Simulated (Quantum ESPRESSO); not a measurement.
# Gap and tunnelling decay at a withheld lattice constant: CaF2, fluorite type

**Set-up.** Quantum ESPRESSO 7.5 (pw.x, pwcond.x with ikind = 0), PBE, GBRV ultrasoft, cubic crystals. κ is the slowest decay along [001] at mid-gap among three points across the current.

```tsv
a (Å)	gap on the mesh (eV)	κ (1/Å)
5.335	7.722	0.531
5.417	7.439	0.525
5.500	7.167	0.519
5.665	6.665	0.509
```

**Question.** What are gap and κ at a = 5.582 Å?

**Worked estimate.** A line through the rows at 5.500 and 5.665 Å gives a gap of 7.167 + 0.497 × (6.665 − 7.167) = 6.92 eV and κ = 0.514 1/Å. The two-band model κ = 0.5123 √(m* E_g/4) needs m* = 0.573 at 5.500 Å; with that mass and the new gap, κ = 0.510 1/Å.

**The withheld run.** The gap is 6.911 eV and κ = 0.514 1/Å. The line misses the gap by +0.007 eV and κ by +0.0 %; the two-band estimate misses κ by −0.8 %.

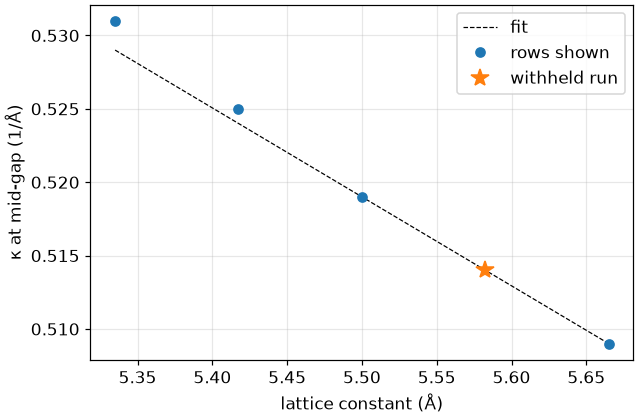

The rows shown, the fit and the withheld run.

Caveats: The structure type is imposed. Local and semilocal gaps and decay constants are too small; no spin-orbit coupling. For an indirect gap m* is a fitting number alone.

Wall times in the study that this comes from, which may hold more runs than are used here (PBE, CaF2, 6 atoms), all on 4 MPI ranks of Arm Neoverse V1, shared host:

| program | run | k-mesh | cutoff | runs | wall time |
| --- | --- | --- | --- | --- | --- |
| Quantum ESPRESSO's pw.x | SCF | 6×6×6 | 40 Ry | 5 | 12 to 13 s each |
| Quantum ESPRESSO's pwcond.x | complex bands | – | – | 5 | 2.9 to 4.5 min each |

Each time is that of one step. Some steps read the files of earlier runs, which need not all be listed here.

[Logs are printed without paths, hosts, clocks, repeated set-up lines and the standing remarks that a program may print on its own settings, such as how far it seeks lower states.]
